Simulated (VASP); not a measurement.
# 2H-MoTe2 monolayer and its bilayer, part 2 of 8

Aim: relax 2H-MoTe2 monolayer, place its levels against the vacuum, then find how two sheets stack and bind.

VASP 6.6.1, plane waves and PAW; the level of theory is named at each step.

So far: Set-up; Relaxing the monolayer.

### Step 2. Relaxing the monolayer (continued)

Level of this step: r2SCAN with rVV10, no spin polarisation; plane waves and PAW (Mo, Te) (VASP).

Parts of OUTCAR (step 2):

```text
ion  position               nearest neighbor table
   1  0.333  0.667  0.500-   2 2.73   3 2.73   2 2.73   3 2.73   2 2.73   3 2.73
   2  0.667  0.333  0.418-   1 2.73   1 2.73   1 2.73   3 3.61
   3  0.667  0.333  0.582-   1 2.73   1 2.73   1 2.73   2 3.61

  LATTYP: Found a hexagonal cell.
 ALAT       =     3.5500000000
 C/A-ratio  =     6.1971830986

 Subroutine GETGRP returns: Found 12 space group operations
 (whereof 12 operations were pure point group operations)

The static configuration has the point symmetry D_3h.

 Found     19 irreducible k-points:

   k-points           NKPTS =     19   k-points in BZ     NKDIM =     19   number of bands    NBANDS=     15

   dimension x,y,z NGX =    16 NGY =   16 NGZ =  108
   dimension x,y,z NGXF=    32 NGYF=   32 NGZF=  216

   ENCUT  =  350.0 eV  25.72 Ry    5.07 a.u.   5.42  5.42 33.56*2*pi/ulx,y,z

   NELECT =      18.0000    total number of electrons

 k-points in reciprocal lattice and weights: Automatic mesh
   0.00000000  0.00000000  0.00000000       0.007
   0.08333333  0.00000000  0.00000000       0.042
   0.16666667  0.00000000  0.00000000       0.042
   0.25000000  0.00000000  0.00000000       0.042
   0.33333333  0.00000000  0.00000000       0.042
   0.41666667 -0.00000000  0.00000000       0.042
   0.50000000  0.00000000  0.00000000       0.021
   0.08333333  0.08333333  0.00000000       0.042
   0.16666667  0.08333333  0.00000000       0.083
[...]
0.33333333  0.25000000  0.00000000       0.083
   0.33333333  0.33333333  0.00000000       0.014

 dipolmoment           0.000000      0.000000     -0.000000 electrons x Angstroem

 average (electrostatic) potential at core
       1 -49.0294       2-100.3723       3-100.3723

 E-fermi :  -1.1959

 k-point     1 :       0.0000    0.0000    0.0000
  band No.  band energies     occupation
    ...
      5      -3.1876      2.00000
      6      -3.1876      2.00000
      7      -2.3644      2.00000
      8      -2.3644      2.00000
      9      -1.8631      2.00000
     10       1.8892      0.00000
     11       1.8892      0.00000
     12       2.1833      0.00000
     13       2.1833      0.00000
     14       3.3171      0.00000
    ...

 k-point     2 :       0.0833    0.0000    0.0000
  band No.  band energies     occupation
    ...
      5      -3.4031      2.00000
      6      -3.1053      2.00000
      7      -2.4987      2.00000
      8      -2.2636      2.00000
      9      -1.8741      2.00000
     10       1.5110      0.00000
     11       1.6426      0.00000
     12       1.9638      0.00000
     13       1.9744      0.00000
     14       3.4657      0.00000
    ...

 k-point     3 :       0.1667    0.0000    0.0000
  band No.  band energies     occupation
    ...
      5      -3.8660      2.00000
      6      -2.8725      2.00000
      7      -2.8290      2.00000
      8      -2.2870      2.00000
      9      -1.9633      2.00000
     10       0.7715      0.00000
     11       1.0114      0.00000
     12       1.4580      0.00000
     13       2.1604      0.00000
     14       3.7857      0.00000
    ...

  Total       -0.0066899     -0.0066899     -0.0982803      0.0000000      0.0000000      0.0000000
  in kB       -0.0449363     -0.0449363     -0.6601485      0.0000000      0.0000000      0.0000000
  external PRESSURE =      -0.2500070 kB  Pullay stress =       0.0000000 kB

  energy-cutoff  :      350.00
  volume of cell :      238.53
      direct lattice vectors                 reciprocal lattice vectors
     3.538269730 -0.000000000  0.000000000     0.282624016  0.163173052  0.000000000
    -1.769134865  3.064231472  0.000000000     0.000000000  0.326346103  0.000000000
     0.000000000  0.000000000 22.000000000     0.000000000  0.000000000  0.045454545

 POSITION                                       TOTAL-FORCE (eV/Angst)
 -----------------------------------------------------------------------------------
     -0.00000      2.04282     11.00000        -0.000000      0.000000      0.000000
      1.76913      1.02141      9.20461         0.000000      0.000000      0.007759
      1.76913      1.02141     12.79539         0.000000     -0.000000     -0.007759
 -----------------------------------------------------------------------------------
    total drift:                                0.000001     -0.000001      0.000000

  FREE ENERGIE OF THE ION-ELECTRON SYSTEM (eV)
  ---------------------------------------------------
  free  energy   TOTEN  =       -77.1303012797 eV

  energy  without entropy=      -77.1303012797  energy(sigma->0) =      -77.13030128

 reached required accuracy - stopping structural energy minimisation

 vacuum level on the upper side and lower side of the slab         3.642         3.642

 total charge
# of ion       s       p       d       tot
------------------------------------------
    1        0.356   0.444   4.376   5.176
    2        1.389   2.017   0.062   3.468
    3        1.389   2.017   0.062   3.468
--------------------------------------------------
tot          3.134   4.477   4.500  12.112

[... 3 further parts left out ...]
```

This run has no spin polarisation, although Mo can carry a moment. The gap is read on the k-mesh alone, so it is an upper bound where the band edges lie off the mesh. The PAW data sets were made with PBE, which is usual practice but a small mismatch for other functionals. The data set Mo keeps the semicore shell frozen, which is cheaper and a little less accurate. The run keeps the 12 symmetry operations of its start, so it cannot find a distortion of lower symmetry.

Relaxation path:

```tsv
step	energy less that of the first step (eV)	largest force (eV/Å)	pressure (GPa)	volume (Å³)
1	0.0000	0.2064	-0.41	240.11
2	-0.0029	0.0317	0.15	236.96
3	-0.0036	0.0399	-0.01	237.89
4	-0.0036	0.0464	-0.03	237.96
5	-0.0037	0.0294	-0.03	238.20
6	-0.0038	0.0078	-0.03	238.53
```

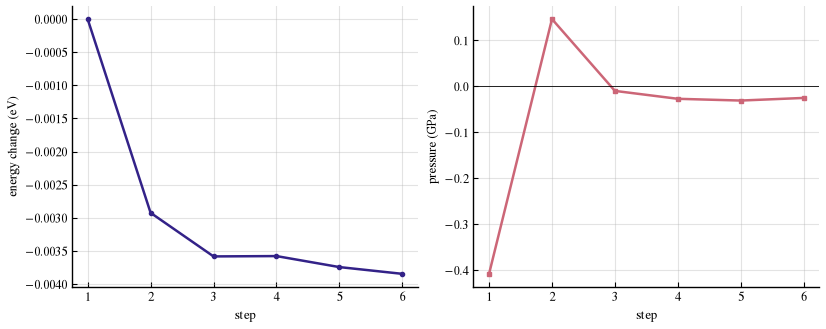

Energy and pressure along the relaxation.

```tsv
cell as run	before	after	change
a (Å)	3.550	3.538	-0.3 %
b (Å)	3.550	3.538	-0.3 %
```

The relaxed structure:

```xyz
3
Lattice="3.5383 0.0000 0.0000 -1.7691 3.0642 0.0000 0.0000 0.0000 22.0000" Properties=species:S:1:pos:R:3
Mo    0.0000    2.0428   11.0000
Te    1.7691    1.0214    9.2046
Te    1.7691    1.0214   12.7954
```

This step gave:

* electronic steps: 47
* electrons: 18
* free energy (TOTEN): -77.1303 eV
* Fermi energy: -1.196 eV
* metallic: no
* dipole moment: 0, 0, 0 e·Å
* gap on the k-mesh: 1.172 eV
* least direct gap on the k-mesh: 1.172 eV

The run ended after 6 ionic steps, 0.004 eV below its first step, once forces and stress met EDIFFG = -0.015.

### Step 3. A second relaxation

The plane waves were chosen for the start cell, so the relaxation is repeated from its end.

Input file INCAR:

```
SYSTEM = Te2Mo
PREC = Normal
ENCUT = 350
EDIFF = 1E-06
NELM = 120
ISMEAR = 0
SIGMA = 0.03
LREAL = .FALSE.
ALGO = Normal
METAGGA = R2SCAN
LUSE_VDW = .TRUE.
IVDW_NL = 2
BPARAM = 11.95
CPARAM = 0.0093
LASPH = .TRUE.
NBANDS = 15
LORBIT = 11
LWAVE = .FALSE.
LCHARG = .FALSE.
KPAR = 4
IBRION = 2
NSW = 30
ISIF = 3
EDIFFG = -0.015
POTIM = 0.4
IDIPOL = 3
LDIPOL = .TRUE.
DIPOL = 0.5 0.5 0.5
LATTICE_CONSTRAINTS = .TRUE. .TRUE. .FALSE.
```

Input file POSCAR:

```
Te2Mo
1.0
    3.5382697303      0.0000000000      0.0000000000
   -1.7691348651      3.0642314718      0.0000000000
    0.0000000000      0.0000000000     22.0000000000
Mo Te
1 2
Direct
    0.3333333333      0.6666666667      0.5000000000
    0.6666666667      0.3333333333      0.4183914073
    0.6666666667      0.3333333333      0.5816085927
```

Input file KPOINTS:

```
Automatic mesh
0
Gamma
12 12 1
0 0 0
```

Potentials, in the order of the species: Mo and Te (PBE family, release 64).

Launch:

```
mpirun -np 4 vasp_std
```

The program printed:

```text
[banner, memory and clock lines left out]
running    4 mpi-ranks, on    1 nodes
 distrk:  each k-point on    1 cores,    4 groups
 distr:  one band on    1 cores,    1 groups

 POSCAR found type information on POSCAR MoTe
 POSCAR found :  2 types and       3 ions
 [... a notice as in an earlier step ...]

 [... a notice as in an earlier step ...]

 LDA part: xc-table for (None), standard interpolation
 POSCAR, INCAR and KPOINTS ok, starting setup
 FFT: planning ... GRIDC
 FFT: planning ... GRID_SOFT
 FFT: planning ... GRID
 WAVECAR not read
 entering main loop
       N       E                     dE             d eps       ncg     rms          rms(c)
Total rVV10 correction in eV:      0.6620142    29.8997761
Total rVV10 correction in eV:      0.6620142    29.8997761
Total rVV10 correction in eV:      0.6620142    29.8997761
Total rVV10 correction in eV:      0.6620142    29.8997761
DAV:   1     0.331076900740E+02    0.33108E+02   -0.48194E+03   570   0.639E+02
DAV:   2    -0.712651151158E+02   -0.10437E+03   -0.98661E+02   903   0.136E+02
DAV:   3    -0.796383711040E+02   -0.83733E+01   -0.82891E+01   815   0.466E+01
DAV:   4    -0.798065736477E+02   -0.16820E+00   -0.16797E+00   689   0.842E+00
DAV:   5    -0.798110779359E+02   -0.45043E-02   -0.45042E-02   902   0.128E+00    0.159E+01
Total rVV10 correction in eV:      0.6545952    29.9002436
Total rVV10 correction in eV:      0.6545952    29.9002436
Total rVV10 correction in eV:      0.6545952    29.9002436
Total rVV10 correction in eV:      0.6545952    29.9002436
DAV:   6    -0.774626435636E+02    0.23484E+01   -0.38933E+00   682   0.127E+01    0.829E+00
Total rVV10 correction in eV:      0.6503165    29.9041212
Total rVV10 correction in eV:      0.6503165    29.9041212
Total rVV10 correction in eV:      0.6503165    29.9041212
Total rVV10 correction in eV:      0.6503165    29.9041212
DAV:   7    -0.773562590562E+02    0.10638E+00   -0.31359E+00   703   0.132E+01    0.592E+00
Total rVV10 correction in eV:      0.6495890    29.9038212
Total rVV10 correction in eV:      0.6495890    29.9038212
Total rVV10 correction in eV:      0.6495890    29.9038212
Total rVV10 correction in eV:      0.6495890    29.9038212
DAV:   8    -0.771058491686E+02    0.25041E+00   -0.46263E-01   682   0.545E+00    0.939E-01
Total rVV10 correction in eV:      0.6507954    29.9037432
Total rVV10 correction in eV:      0.6507954    29.9037432
Total rVV10 correction in eV:      0.6507954    29.9037432
Total rVV10 correction in eV:      0.6507954    29.9037432
DAV:   9    -0.771258784627E+02   -0.20029E-01   -0.76197E-02   731   0.172E+00    0.473E-01
Total rVV10 correction in eV:      0.6523729    29.9034156
Total rVV10 correction in eV:      0.6523729    29.9034156
Total rVV10 correction in eV:      0.6523729    29.9034156
Total rVV10 correction in eV:      0.6523729    29.9034156
DAV:  10    -0.771262043226E+02   -0.32586E-03   -0.31417E-03   669   0.447E-01    0.232E-01
Total rVV10 correction in eV:      0.6541525    29.9028595
Total rVV10 correction in eV:      0.6541525    29.9028595
Total rVV10 correction in eV:      0.6541525    29.9028595
Total rVV10 correction in eV:      0.6541525    29.9028595
DAV:  11    -0.771273112504E+02   -0.11069E-02   -0.12504E-03   640   0.247E-01    0.171E-01
Total rVV10 correction in eV:      0.6545488    29.9025027
Total rVV10 correction in eV:      0.6545488    29.9025027
Total rVV10 correction in eV:      0.6545488    29.9025027
Total rVV10 correction in eV:      0.6545488    29.9025027
DAV:  12    -0.771277634491E+02   -0.45220E-03   -0.17146E-04   675   0.869E-02    0.662E-02
Total rVV10 correction in eV:      0.6558965    29.9015446
Total rVV10 correction in eV:      0.6558965    29.9015446
Total rVV10 correction in eV:      0.6558965    29.9015446
Total rVV10 correction in eV:      0.6558965    29.9015446
DAV:  13    -0.771288807378E+02   -0.11173E-02   -0.68783E-04   605   0.161E-01    0.478E-02
Total rVV10 correction in eV:      0.6562061    29.9010742
Total rVV10 correction in eV:      0.6562061    29.9010742
Total rVV10 correction in eV:      0.6562061    29.9010742
Total rVV10 correction in eV:      0.6562061    29.9010742
DAV:  14    -0.771291917271E+02   -0.31099E-03   -0.59337E-05   654   0.497E-02    0.108E-02
Total rVV10 correction in eV:      0.6568954    29.9003994
Total rVV10 correction in eV:      0.6568954    29.9003994
Total rVV10 correction in eV:      0.6568954    29.9003994
Total rVV10 correction in eV:      0.6568954    29.9003994
DAV:  15    -0.771295733601E+02   -0.38163E-03   -0.15754E-04   598   0.829E-02    0.166E-02
Total rVV10 correction in eV:      0.6570882    29.9001419
Total rVV10 correction in eV:      0.6570882    29.9001419
Total rVV10 correction in eV:      0.6570882    29.9001419
Total rVV10 correction in eV:      0.6570882    29.9001419
DAV:  16    -0.771297286930E+02   -0.15533E-03   -0.34610E-05   654   0.351E-02    0.104E-02
Total rVV10 correction in eV:      0.6572303    29.8999203
Total rVV10 correction in eV:      0.6572303    29.8999203
Total rVV10 correction in eV:      0.6572303    29.8999203
Total rVV10 correction in eV:      0.6572303    29.8999203
DAV:  17    -0.771298864006E+02   -0.15771E-03   -0.40468E-05   633   0.312E-02    0.333E-03
Total rVV10 correction in eV:      0.6572504    29.8998248
Total rVV10 correction in eV:      0.6572504    29.8998248
Total rVV10 correction in eV:      0.6572504    29.8998248
Total rVV10 correction in eV:      0.6572504    29.8998248
DAV:  18    -0.771299520226E+02   -0.65622E-04   -0.15151E-05   717   0.183E-02    0.375E-03
Total rVV10 correction in eV:      0.6572502    29.8997900
Total rVV10 correction in eV:      0.6572502    29.8997900
Total rVV10 correction in eV:      0.6572502    29.8997900
Total rVV10 correction in eV:      0.6572502    29.8997900
DAV:  19    -0.771299703350E+02   -0.18312E-04   -0.28555E-06   633   0.891E-03    0.128E-03
Total rVV10 correction in eV:      0.6572484    29.8997822
Total rVV10 correction in eV:      0.6572484    29.8997822
Total rVV10 correction in eV:      0.6572484    29.8997822
Total rVV10 correction in eV:      0.6572484    29.8997822
DAV:  20    -0.771299731556E+02   -0.28206E-05   -0.21179E-07   586   0.356E-03    0.818E-04
Total rVV10 correction in eV:      0.6572462    29.8997771
Total rVV10 correction in eV:      0.6572462    29.8997771
Total rVV10 correction in eV:      0.6572462    29.8997771
Total rVV10 correction in eV:      0.6572462    29.8997771
DAV:  21    -0.771299755373E+02   -0.23817E-05   -0.21864E-07   495   0.411E-03    0.155E-04
Total rVV10 correction in eV:      0.6572455    29.8997772
Total rVV10 correction in eV:      0.6572455    29.8997772
Total rVV10 correction in eV:      0.6572455    29.8997772
Total rVV10 correction in eV:      0.6572455    29.8997772
DAV:  22    -0.771299752472E+02    0.29012E-06   -0.55111E-08   502   0.219E-03
Total rVV10 correction in eV:      0.6572444    29.8997785
Total rVV10 correction in eV:      0.6572444    29.8997785
Total rVV10 correction in eV:      0.6572444    29.8997785
Total rVV10 correction in eV:      0.6572444    29.8997785
Total rVV10 correction in eV:      0.6572448    29.8997776
Total rVV10 correction in eV:      0.6572448    29.8997776
Total rVV10 correction in eV:      0.6572448    29.8997776
Total rVV10 correction in eV:      0.6572448    29.8997776
   1 F= -.77129975E+02 E0= -.77129975E+02  d E =-.771300E+02
 curvature:   0.00 expect dE= 0.000E+00 dE for cont linesearch  0.000E+00
 trial: gam= 0.00000 g(F)=  0.463E-05 g(S)=  0.694E-06 ort = 0.000E+00 (trialstep = 0.100E+01)
 search vector abs. value=  0.532E-05
 reached required accuracy - stopping structural energy minimisation
```

Run time: 1.7 min. Hardware: 4 MPI ranks of AMD EPYC 7R43, shared host; peak memory 1.1 GiB; 6.6 min of CPU time.

OUTCAR, selected parts (step 3):

```text
  LATTYP: Found a hexagonal cell.
 ALAT       =     3.5382697303
 C/A-ratio  =     6.2177283466

The static configuration has the point symmetry D_3h.

 Found     19 irreducible k-points:

   ENCUT  =  350.0 eV  25.72 Ry    5.07 a.u.   5.40  5.40 33.56*2*pi/ulx,y,z

   NELECT =      18.0000    total number of electrons

 dipolmoment           0.000000      0.000000      0.000000 electrons x Angstroem

 E-fermi :  -1.1979

 k-point     1 :       0.0000    0.0000    0.0000
  band No.  band energies     occupation
    ...
      5      -3.1890      2.00000
      6      -3.1890      2.00000
      7      -2.3659      2.00000
      8      -2.3659      2.00000
      9      -1.8644      2.00000
     10       1.8879      0.00000
     11       1.8879      0.00000
     12       2.1820      0.00000
     13       2.1820      0.00000
     14       3.3062      0.00000
    ...

 k-point     2 :       0.0833    0.0000    0.0000
  band No.  band energies     occupation
    ...
      5      -3.4044      2.00000
      6      -3.1068      2.00000
      7      -2.5001      2.00000
      8      -2.2649      2.00000
      9      -1.8754      2.00000
     10       1.5097      0.00000
     11       1.6412      0.00000
     12       1.9625      0.00000
     13       1.9731      0.00000
     14       3.4546      0.00000
    ...

  Total       -0.0051938     -0.0051938     -0.0928684     -0.0000000      0.0000000      0.0000000
  in kB       -0.0348867     -0.0348867     -0.6237971     -0.0000000      0.0000000      0.0000000
  external PRESSURE =      -0.2311902 kB  Pullay stress =       0.0000000 kB

  energy-cutoff  :      350.00
  volume of cell :      238.53
      direct lattice vectors                 reciprocal lattice vectors
     3.538269730  0.000000000  0.000000000     0.282624016  0.163173052  0.000000000
    -1.769134865  3.064231472  0.000000000     0.000000000  0.326346103  0.000000000
     0.000000000  0.000000000 22.000000000     0.000000000  0.000000000  0.045454545

 POSITION                                       TOTAL-FORCE (eV/Angst)
 -----------------------------------------------------------------------------------
     -0.00000      2.04282     11.00000        -0.000000     -0.000000     -0.000000
      1.76913      1.02141      9.20461         0.000000     -0.000000      0.007744
      1.76913      1.02141     12.79539         0.000000      0.000000     -0.007744
 -----------------------------------------------------------------------------------
    total drift:                                0.000001     -0.000000      0.000000

  FREE ENERGIE OF THE ION-ELECTRON SYSTEM (eV)
  ---------------------------------------------------
  free  energy   TOTEN  =       -77.1299752472 eV

  energy  without entropy=      -77.1299752472  energy(sigma->0) =      -77.12997525

 vacuum level on the upper side and lower side of the slab         3.709         3.709

 total charge
# of ion       s       p       d       tot
------------------------------------------
    1        0.356   0.444   4.376   5.176
    2        1.389   2.017   0.062   3.468
    3        1.389   2.017   0.062   3.468
--------------------------------------------------
tot          3.134   4.477   4.501  12.112

[... 4 parts as in an earlier step ...]

[... 7 further parts left out ...]
```

CONTCAR:

```
Te2Mo
   1.00000000000000
     3.5382697303000001    0.0000000000000000    0.0000000000000000
    -1.7691348651000001    3.0642314717999999    0.0000000000000000
     0.0000000000000000    0.0000000000000000   22.0000000000000000
  Mo              Te
     1     2
Direct
     0.3333333332999970    0.6666666667000030    0.5000000000000000
     0.6666666667000030    0.3333333332999970    0.4183914072999997
     0.6666666667000030    0.3333333332999970    0.5816085927000003
```

Little changed from the start: no atom moved by 0.005 Å and no cell edge by 0.1 %.

This step gave:

```
electronic steps    : 22
free energy (TOTEN) : -77.1300 eV
Fermi energy        : -1.198 eV
```

The start already met the threshold, so nothing moved.

(Continued in part 3 of 8.)

[Lines on the potential files, build, host, timing and source positions are cut from VASP's logs without a mark.]

[Logs are printed without paths, hosts, clocks, repeated set-up lines and the standing remarks that a program may print on its own settings, such as how far it seeks lower states.]

[Hosts, paths, dates, database ids (printed as entryN), source tags and the programs' standing remarks are cut or masked in the printed files.]

[Runs that stopped without an error message from VASP are left out.]

[In band tables of VASP the shares of atoms and orbitals are scaled to a sum of 1 inside the atoms' spheres.]
